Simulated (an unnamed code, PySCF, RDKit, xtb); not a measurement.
# NaSiH3SO: a search for the lowest isomer, part 2 of 2

Task: start from the formula NaSiH3SO, draw up candidate structures, narrow them down in stages, and characterise the one that lies lowest at 1000 K.

xtb, the unnamed code and PySCF; isolated molecules. The steps go on from the part before.

## (11) c425ar at CCSD(T)/def2-TZVP

input.yaml reads:

```yaml
crystal:
  periodic: [false, false, false]
  atoms:
    - {symbol: Na, position_ang: [0.609542, -1.828127, 2.970452]}
    - {symbol: O, position_ang: [1.073523, 1.952301, 1.186592]}
    - {symbol: S, position_ang: [-0.967504, 0.127750, 2.741377]}
    - {symbol: Si, position_ang: [0.219854, 0.515599, 1.083902]}
    - {symbol: H, position_ang: [0.935563, 2.374046, 2.041585]}
    - {symbol: H, position_ang: [-0.457844, 0.517777, -0.247670]}
    - {symbol: H, position_ang: [1.269086, -0.604994, 0.951868]}
basis:
  gaussian:
    orbitals: def2-TZVP
correlation:
  method: ccsd_t
  frozen_orbitals: {S: 5, H: 0, Na: 1, O: 1, Si: 5}
```

Command:

```
dft run input.yaml --threads 2 --pin off --max-ram 4350MiB --events-out events.jsonl --progress --plain --runs-dir runs
```

What it wrote (excerpt; [...] marks lines left out):

```text
Warning: RAYON_NUM_THREADS=2 ignored (pool sized by the plan → 2); use --threads N
Functional definition: HF
  name "HF"
[...]
1079 factors; integrals over basis functions are off by at most 1.3e-3 eV
[...]
mean field -25173.57212359 eV, -925.1117122819 hartree, gradient 2.5e-6 eV, S^2 0.000000; 0 other end points of the search recorded, 0 dependent functions left out
12 core orbitals not correlated: weight in the atoms' cores, before any rotation towards them, 1.000 or more for the frozen orbitals, at most 0.000 for the correlated occupied ones
reference -25173.57212359 eV, -925.1117122819 hartree; 14, 14 occupied and 129, 129 virtual orbitals, 1079 factors
second order -19.11365107 eV of doubles, -0.00000000 eV of singles
cycle   1  -19.61217368 eV  change   -5.0e-1 eV  update   8.9e-2
[...]
cycle  10  -20.09777682 eV  change   -2.4e-5 eV  update   1.6e-5
perturbative correction -0.69147996 eV, -0.0254114199 hartree
Total energy: -25194.36138037 eV, -925.8757033771 hartree
```

Wall time 35 s (2 threads of Arm Neoverse V1, shared host); peak memory 1.1 GiB.

## (12) The ranking

Energies in kcal/mol from c651a; G adds the thermal terms to the CCSD(T)/def2-TZVP energy. The columns left of the relaxed level are at the tight-binding geometries, except for labels with r, relaxed at the screening level.

```tsv
label	SMILES	spin	r2SCAN-D4/def2-SVP	PBE0-D3(BJ)/def2-SVP	HF/def2-TZVP	MP2/def2-TZVP	CCSD(T)/def2-TZVP	G	share at equilibrium	T1
c651a	[OH]1[Na][S][SiH2]1 ‡	singlet	0.0	0.0	0.0	0.0	0.0	0.0	86.4 %	0.011
c425ar	[OH][SiH2][S][Na] ‡	singlet	7.4	11.8	8.4	8.7	8.7	3.9	12.0 %	0.011
c120a	[O]1[Na][SH][SiH2]1 ‡	singlet	14.7	14.6	15.1	11.7	11.4	7.9	1.6 %	0.013
```

‡ marks the bonded skeleton alone, with all bonds drawn single: no Lewis structure was assigned that passes a check against the bond lengths.

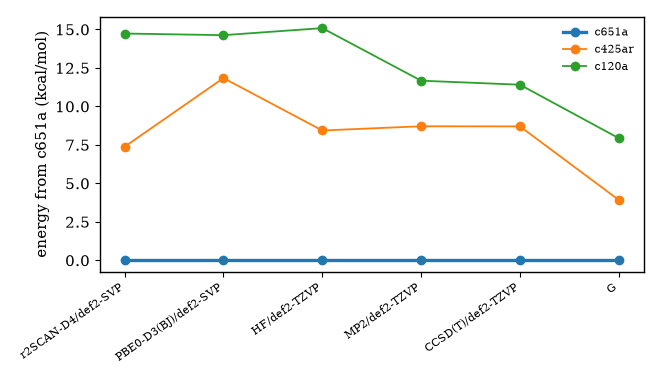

The finalists at each level, measured from c651a.

Lowest found: c651a, `[OH]1[Na][S][SiH2]1` ‡, a singlet of point group Cs. Bond lengths: Na1–O2 2.206 Å, Na1–S3 2.580 Å, O2–Si4 1.750 Å, S3–Si4 2.052 Å, O2–H5 0.963 Å, Si4–H6 1.502 Å, Si4–H7 1.502 Å. Some angles: Na1–O2–Si4 97.0°, O2–Na1–S3 78.2°, Na1–S3–Si4 79.1°, O2–Si4–S3 105.6°, Na1–O2–H5 148.0°, Si4–O2–H5 115.0°, O2–Si4–H6 104.6°, O2–Si4–H7 104.6°, S3–Si4–H6 117.3°, S3–Si4–H7 117.3°.

```xyz
7

Na   -0.2406    1.2156    3.0918
O    -1.3068   -0.5002    2.2055
S     1.2661    0.6440    1.0770
Si   -0.2007   -0.7769    0.8780
H    -2.0564   -1.1042    2.2436
H     0.2092   -2.2148    1.0210
H    -1.0610   -0.7104   -0.3514
```

‡ marks the bonded skeleton alone, with all bonds drawn single: no Lewis structure was assigned that passes a check against the bond lengths.

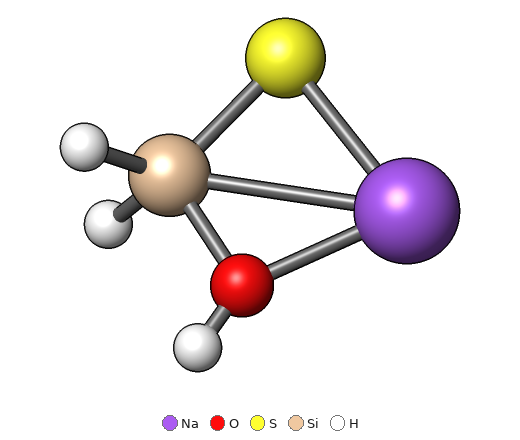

The lowest structure found, seen from a chosen angle (sodium purple, oxygen red, sulfur yellow, silicon light orange, hydrogen white).

## (13) Density, orbitals and dipole (PBE0/def2-TZVPD)

input.yaml reads:

```yaml
crystal:
  periodic: [false, false, false]
  atoms:
    - symbol: Na
      position_ang: [-0.240593, 1.215566, 3.091752]
    - symbol: O
      position_ang: [-1.306788, -0.500178, 2.205456]
    - symbol: S
      position_ang: [1.266093, 0.643983, 1.077012]
    - symbol: Si
      position_ang: [-0.200713, -0.776935, 0.877997]
    - symbol: H
      position_ang: [-2.056431, -1.104170, 2.243578]
    - symbol: H
      position_ang: [0.209198, -2.214847, 1.020961]
    - symbol: H
      position_ang: [-1.061011, -0.710421, -0.351438]
basis:
  gaussian:
    orbitals: def2-TZVPD
hamiltonian:
  xc: pbe0
total_charge: 0
output: {forces: true, orbitals: {seedname: orbitals}}
```

Command:

```
dft run input.yaml --threads 2 --pin off --max-ram 4350MiB --events-out events.jsonl --progress --plain --runs-dir runs
```

What it wrote (excerpt; [...] marks lines left out):

```text
Warning: RAYON_NUM_THREADS=2 ignored (pool sized by the plan → 2); use --threads N
[... 2 set-up lines as earlier in the session ...]
[...]
1278 factors; their error is unknown
[...]
mean field -25218.32295335 eV, -926.7562749423 hartree, gradient 1.0e-5 eV, S^2 0.000000; 0 other end points of the search recorded, 0 dependent functions left out
[...]
reference -25218.32299862 eV, -926.7562766059 hartree; 26, 26 occupied and 165, 165 virtual orbitals, 1278 factors
[...]
Atom 2 at     1.266093     0.643983     1.077012 Å, force    -0.152717    -0.162419    -0.037226 eV/Å
Atom 3 at    -0.200713    -0.776935     0.877997 Å, force    -0.229368     0.082826     0.302757 eV/Å
Atom 4 at    -2.056431    -1.104170     2.243578 Å, force     0.157562     0.105175    -0.032793 eV/Å
Atom 5 at     0.209198    -2.214847     1.020961 Å, force    -0.016366     0.152775     0.003637 eV/Å
Atom 6 at    -1.061011    -0.710421    -0.351438 Å, force     0.091931     0.023762     0.120873 eV/Å
Dipole moment:    -0.891275     0.393335     1.253682 e Å
```

Wall time 6.9 s (2 threads of Arm Neoverse V1, shared host); peak memory 0.54 GiB.

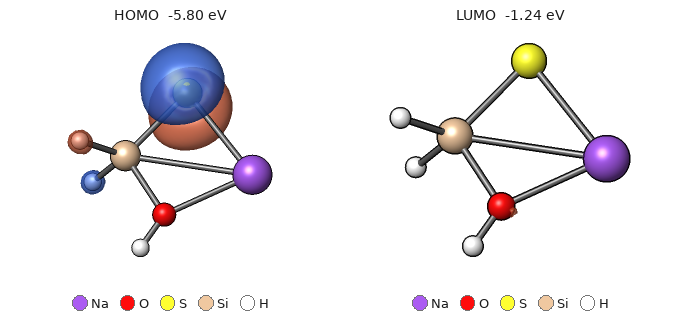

Frontier orbitals of this run, surfaces at ±0.2 Å^-3/2.

## (14) Frequencies after a tight-binding relaxation (GFN2-xTB)

start.xyz reads:

```xyz
7
c651a
Na    -0.240593     1.215566     3.091752
O     -1.306788    -0.500178     2.205456
S      1.266093     0.643983     1.077012
Si    -0.200713    -0.776935     0.877997
H     -2.056431    -1.104170     2.243578
H      0.209198    -2.214847     1.020961
H     -1.061011    -0.710421    -0.351438
```

Command:

```
xtb start.xyz --gfn 2 --ohess tight
```

What it wrote (excerpt; [...] marks lines left out):

```text
[...]
         ::                     SUMMARY                     ::
         :::::::::::::::::::::::::::::::::::::::::::::::::::::
         :: total energy             -10.908783976279 Eh    ::
         :: gradient norm              0.000267069790 Eh/a0 ::
         :: HOMO-LUMO gap              1.500902516609 eV    ::
         ::.................................................::
         :: SCC energy               -10.972015363608 Eh    ::
         :: -> isotropic ES            0.104193066722 Eh    ::
         :: -> anisotropic ES         -0.003194417929 Eh    ::
         :: -> anisotropic XC         -0.000803017804 Eh    ::
         :: -> dispersion             -0.004369489501 Eh    ::
         :: repulsion energy           0.063231387329 Eh    ::
         :: add. restraining           0.000000000000 Eh    ::
         :: total charge              -0.000000000000 e     ::
         :::::::::::::::::::::::::::::::::::::::::::::::::::::
[...]
          | TOTAL ENERGY              -10.908783976278 Eh   |
          | TOTAL ENTHALPY            -10.869352915813 Eh   |
          | TOTAL FREE ENERGY         -10.908103863996 Eh   |
          | GRADIENT NORM               0.000267106130 Eh/α |
[...]
```

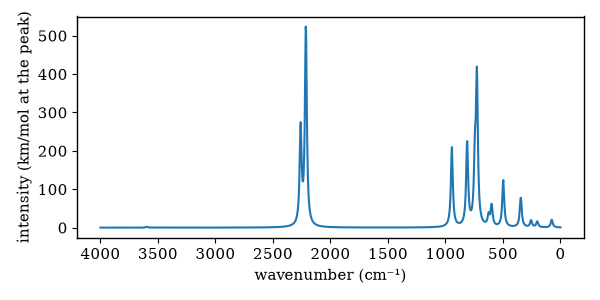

Harmonic infrared spectrum, unscaled, lines broadened by 10 cm⁻¹.

## (15) Electronic excitations (TD-B3LYP/def2-SVPD)

An in-house driver calls PySCF's response routines at TD-B3LYP/def2-SVPD; it has no typed input.

What it wrote:

```text
coarse grid: 7824 points
cycle   1  E = -926.6373283528  dE =  2.031e-01  |g| = 7.715e-01  |ddm| = 2.908e+00
cycle   2  E = -926.3773519002  dE =  2.600e-01  |g| = 1.345e+00  |ddm| = 2.346e+00
cycle   3  E = -926.7687615243  dE = -3.914e-01  |g| = 9.096e-02  |ddm| = 1.446e+00
cycle   4  E = -926.7698597674  dE = -1.098e-03  |g| = 5.987e-02  |ddm| = 1.968e-01
cycle   5  E = -926.7709673061  dE = -1.108e-03  |g| = 8.112e-03  |ddm| = 9.237e-02
cycle   6  E = -926.7709892146  dE = -2.191e-05  |g| = 2.768e-03  |ddm| = 1.599e-02
cycle   7  E = -926.7709918534  dE = -2.639e-06  |g| = 2.760e-04  |ddm| = 4.470e-03
final grid: 62312 points
cycle   8  E = -926.8709919579  dE = -1.527e-05  |g| = 2.307e-03  |ddm| = 2.329e-02
cycle   9  E = -926.8709907089  dE =  1.249e-06  |g| = 3.472e-03  |ddm| = 4.813e-03
cycle  10  E = -926.8709929368  dE = -2.228e-06  |g| = 3.577e-04  |ddm| = 3.135e-03
cycle  11  E = -926.8709929606  dE = -2.383e-08  |g| = 1.107e-04  |ddm| = 5.060e-04
cycle  12  E = -926.8709929646  dE = -3.988e-09  |g| = 2.484e-05  |ddm| = 1.815e-04
cycle  13  E = -926.8709929648  dE = -1.814e-10  |g| = 9.657e-06  |ddm| = 5.101e-05
converged SCF energy = -926.8709929648

Static polarisability (au): isotropic 70.250, principal 60.838 70.027 79.885

Singlet excitations
state   eV       nm        f      main configurations
  1   3.2877    377.1   0.00881   H->L 0.99
  2   4.0276    307.8   0.10014   H-1->L 0.98
  3   4.3407    285.6   0.00402   H->L+1 0.98
  4   4.9289    251.5   0.03328   H->L+2 0.97
  5   5.0535    245.3   0.06595   H-1->L+1 0.97
  6   5.2118    237.9   0.03956   H->L+3 0.96
  7   5.4777    226.3   0.03700   H-1->L+2 0.98
  8   5.6562    219.2   0.01850   H-2->L 0.99

Triplet excitations (Tamm-Dancoff, eV): 3.2352 3.7825 4.2864
```

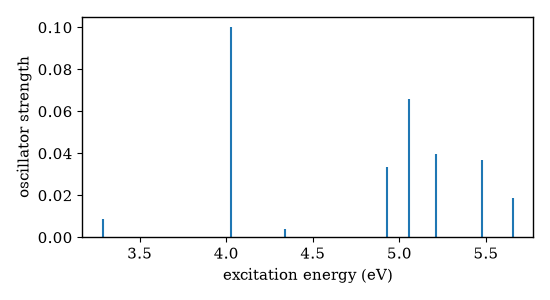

Vertical excitations as sticks.

The roots found:

```tsv
excited state	energy (eV)	strength
1	3.288	0.0088
2	4.028	0.1001
3	4.341	0.0040
4	4.929	0.0333
5	5.053	0.0659
6	5.212	0.0396
7	5.478	0.0370
8	5.656	0.0185
```

## (16) NMR shieldings (GIAO PBE0/pcSseg-1)

An in-house driver calls PySCF's response routines at GIAO PBE0/pcSseg-1; it has no typed input.

What it wrote:

```text
coarse grid: 7824 points
cycle   1  E = -926.5002945630  dE =  1.981e-01  |g| = 7.481e-01  |ddm| = 2.329e+00
cycle   2  E = -926.3755389513  dE =  1.248e-01  |g| = 1.103e+00  |ddm| = 1.657e+00
cycle   3  E = -926.6168455931  dE = -2.413e-01  |g| = 7.155e-02  |ddm| = 9.950e-01
cycle   4  E = -926.6177143573  dE = -8.688e-04  |g| = 4.189e-02  |ddm| = 1.234e-01
cycle   5  E = -926.6181526504  dE = -4.383e-04  |g| = 6.210e-03  |ddm| = 5.778e-02
cycle   6  E = -926.6181622371  dE = -9.587e-06  |g| = 2.580e-03  |ddm| = 1.154e-02
final grid: 62312 points
cycle   7  E = -926.6534604314  dE = -1.431e-05  |g| = 7.885e-03  |ddm| = 1.614e-02
cycle   8  E = -926.6534495915  dE =  1.084e-05  |g| = 1.116e-02  |ddm| = 1.233e-02
cycle   9  E = -926.6534708181  dE = -2.123e-05  |g| = 9.908e-04  |ddm| = 7.183e-03
cycle  10  E = -926.6534710000  dE = -1.819e-07  |g| = 1.205e-04  |ddm| = 9.537e-04
cycle  11  E = -926.6534710037  dE = -3.682e-09  |g| = 4.856e-05  |ddm| = 2.245e-04
cycle  12  E = -926.6534710043  dE = -5.789e-10  |g| = 1.178e-05  |ddm| = 7.638e-05
converged SCF energy = -926.6534710043

GIAO shielding tensors (ppm)
atom      isotropic    diamagn.    paramagn.     s11        s22        s33       span
  0 Na     561.867     627.676     -65.809    530.643    555.117    599.841     69.198
  1 O      300.842     389.859     -89.017    243.603    268.195    390.726    147.123
  2 S      805.078    1058.543    -253.466    622.598    831.584    961.052    338.454
  3 Si     345.907     876.677    -530.770    254.213    351.314    432.194    177.981
  4 H       30.378      30.509      -0.131     20.932     23.847     46.355     25.423
  5 H       25.456      28.248      -2.792     21.463     23.210     31.693     10.229
  6 H       25.455      29.314      -3.859     21.463     23.209     31.693     10.230
```

Isotropic shieldings (absolute, not shifts):

```tsv
atoms	shielding (ppm)
Na1	561.9
O2	300.8
S3	805.1
Si4	345.9
H5	30.38
H6	25.46
H7	25.45
```

## (17) The cation at the same geometry (PBE0/def2-TZVPD)

input.yaml: that of step 13 with these lines changed.

```diff
@@ -20,5 +20,7 @@
     orbitals: def2-TZVPD
+total_charge: 1
+magnetization:
+  spin_polarized: true
+  initial_magnetization: 1
 hamiltonian:
-  xc: pbe0
-total_charge: 0
-output: {forces: true, orbitals: {seedname: orbitals}}
+  xc: {name: PBE0}
```

Command:

```
dft run input.yaml --threads 2 --pin off --max-ram 4350MiB --events-out events.jsonl --progress --plain --runs-dir runs
```

What it wrote (excerpt; [...] marks lines left out):

```text
Warning: RAYON_NUM_THREADS=2 ignored (pool sized by the plan → 2); use --threads N
[... 2 set-up lines as earlier in the session ...]
[...]
1278 factors; their error is unknown
[...]
mean field -25210.45464769 eV, -926.4671200427 hartree, gradient 2.6e-5 eV, S^2 0.755989; 2 other end points of the search recorded, 0 dependent functions left out
reference -25210.45468911 eV, -926.4671215648 hartree; 26, 25 occupied and 165, 166 virtual orbitals, 1278 factors
Total energy: -25210.45468911 eV, -926.4671215648 hartree
```

Wall time 14 s (2 threads of Arm Neoverse V1, shared host); peak memory 0.66 GiB.

Difference from the parent: 7.87 eV.

## (18) The anion at the same geometry (PBE0/def2-TZVPD)

input.yaml reads:

```yaml
crystal:
  periodic: [false, false, false]
  atoms:
    - {symbol: Na, position_ang: [-0.240593, 1.215566, 3.091752]}
    - {symbol: O, position_ang: [-1.306788, -0.500178, 2.205456]}
    - {symbol: S, position_ang: [1.266093, 0.643983, 1.077012]}
    - {symbol: Si, position_ang: [-0.200713, -0.776935, 0.877997]}
    - {symbol: H, position_ang: [-2.056431, -1.104170, 2.243578]}
    - {symbol: H, position_ang: [0.209198, -2.214847, 1.020961]}
    - {symbol: H, position_ang: [-1.061011, -0.710421, -0.351438]}
basis:
  gaussian:
    orbitals: def2-TZVPD
total_charge: -1
magnetization:
  spin_polarized: true
  initial_magnetization: 1
hamiltonian:
  xc: {name: PBE0}
scf:
  lower_state_search: off
```

Command:

```
dft run input.yaml --threads 2 --pin off --max-ram 4350MiB --events-out events.jsonl --progress --plain --runs-dir runs
```

What it wrote (excerpt; [...] marks lines left out):

```text
Warning: RAYON_NUM_THREADS=2 ignored (pool sized by the plan → 2); use --threads N
[... 2 set-up lines as earlier in the session ...]
[...]
1278 factors; their error is unknown
[...]
mean field -25218.79939592 eV, -926.7737838839 hartree, gradient 9.1e-6 eV, S^2 0.750062; 0 other end points of the search recorded, 0 dependent functions left out
reference -25218.79946296 eV, -926.7737863475 hartree; 27, 26 occupied and 164, 165 virtual orbitals, 1278 factors
Total energy: -25218.79946296 eV, -926.7737863475 hartree
Checks for a lower state left out: stability, starts, cluster_reference, orbital_swaps, neighbouring_geometries, increment
```

It took 6.3 s on 2 threads of Arm Neoverse V1, shared host; peak memory 0.58 GiB.

Parent less the species with the added electron: 0.48 eV.

## (19) The triplet at the same geometry (PBE0/def2-TZVPD)

input.yaml: that of step 18 with these lines changed.

```diff
@@ -13,9 +13,6 @@
     orbitals: def2-TZVPD
-total_charge: -1
 magnetization:
   spin_polarized: true
-  initial_magnetization: 1
+  initial_magnetization: 2
 hamiltonian:
   xc: {name: PBE0}
-scf:
-  lower_state_search: off
```

Command:

```
dft run input.yaml --threads 2 --pin off --max-ram 4350MiB --events-out events.jsonl --progress --plain --runs-dir runs
```

What it wrote (excerpt; [...] marks lines left out):

```text
Warning: RAYON_NUM_THREADS=2 ignored (pool sized by the plan → 2); use --threads N
[... 2 set-up lines as earlier in the session ...]
[...]
1278 factors; their error is unknown
[...]
mean field -25214.32373380 eV, -926.6093063346 hartree, gradient 2.1e-5 eV, S^2 2.005610; 5 other end points of the search recorded, 0 dependent functions left out
reference -25214.32378465 eV, -926.6093082035 hartree; 27, 25 occupied and 164, 166 virtual orbitals, 1278 factors
Total energy: -25214.32378465 eV, -926.6093082035 hartree
```

Wall time 29 s (2 threads of Arm Neoverse V1, shared host); peak memory 0.91 GiB.

It lies 4.00 eV above the singlet.

## (20) Stability of the closed-shell solution (PBE0/def2-SVP)

input.py reads:

```python
from pyscf import gto, dft

system = gto.Mole()
system.atom = '''
Na  -0.240593   1.215566   3.091752
O   -1.306788  -0.500178   2.205456
S    1.266093   0.643983   1.077012
Si  -0.200713  -0.776935   0.877997
H   -2.056431  -1.104170   2.243578
H    0.209198  -2.214847   1.020961
H   -1.061011  -0.710421  -0.351438
'''
system.verbose = 3
system.basis = 'def2-svp'
system.charge = 0
system.max_memory = 3100
system.build()

mf = dft.RKS(system, xc='pbe0')
mf = mf.density_fit(auxbasis='def2-universal-jkfit')
mf.max_cycle = 100
mf.grids.level = 3
mf.kernel()
if not mf.converged:
    mf = mf.newton().run(mf.mo_coeff, mf.mo_occ)

energy = mf.e_tot
print(f'total energy: {energy:.8f} hartree')
mo_i, mo_e, stable_i, stable_e = mf.stability(internal=True, external=True, return_status=True)
print('stable: internal', stable_i, 'external', stable_e)
```

Command:

```
OMP_NUM_THREADS=2 python input.py
```

What it wrote:

```text
converged SCF energy = -926.359555572444
total energy: -926.35955557 hartree
<class 'pyscf.df.df_jk.DFRKS'> wavefunction is stable in the internal stability analysis
<class 'pyscf.df.df_jk.DFRKS'> wavefunction is stable in the real -> complex stability analysis
<class 'pyscf.df.df_jk.DFRKS'> wavefunction is stable in the RHF/RKS -> UHF/UKS stability analysis
stable: internal True external True
```

## (21) Results

What follows sums up all 2 parts.

| quantity | value |
| --- | --- |
| lowest structure found | [OH]1[Na][S][SiH2]1 ‡, singlet, Cs |
| next finalist | [OH][SiH2][S][Na] ‡, singlet, 3.9 kcal/mol higher in G |
| share at equilibrium, among the finalists | 86.4 % |
| funnel | 81 starts, 45 minima at GFN2-xTB, 12 screening runs, 2 rescued, 4 relaxed, 3 ranked |
| harmonic wavenumbers, lowest and highest (PBE0-D3(BJ)/def2-SVP) | 105 and 3896 cm⁻¹ |
| rotational constants, same geometry | 0.1417, 0.1319, 0.06996 cm⁻¹ |
| dipole moment (PBE0/def2-TZVPD) | 7.63 D |
| HOMO energy (PBE0/def2-TZVPD) | -5.80 eV |
| LUMO energy (PBE0/def2-TZVPD) | -1.24 eV |
| HOMO–LUMO gap (PBE0/def2-TZVPD) | 4.55 eV |
| lowest excitation (TD-B3LYP/def2-SVPD) | 3.29 eV (f = 0.009) |
| strongest of the states computed, same level | 4.03 eV (f = 0.100) |
| lowest triplet excitation, same level, Tamm-Dancoff | 3.24 eV |
| vertical ionisation energy | 7.87 eV |
| vertical electron affinity | 0.48 eV |
| vertical triplet less singlet | +4.00 eV |

The lowest structure found is `[OH]1[Na][S][SiH2]1` ‡. The next finalist is drawn with the same bonds, or is the same ion pair with the metal elsewhere. r2SCAN-D4/def2-SVP, PBE0-D3(BJ)/def2-SVP, HF/def2-TZVP and MP2/def2-TZVP already put its bonding pattern lowest among the structures in one piece. Lowest found is not proven lowest: the search is finite, and each finalist counts with one conformer. Patterns outside the rules of the enumeration were met only by chance. Bonds to the alkali or alkaline-earth atom are largely ionic, and its place along soft bends is ill-defined. The lowest isomer need not be the one that is made and kept in a bottle, which depends on barriers.

‡ marks the bonded skeleton alone, with all bonds drawn single: no Lewis structure was assigned that passes a check against the bond lengths.
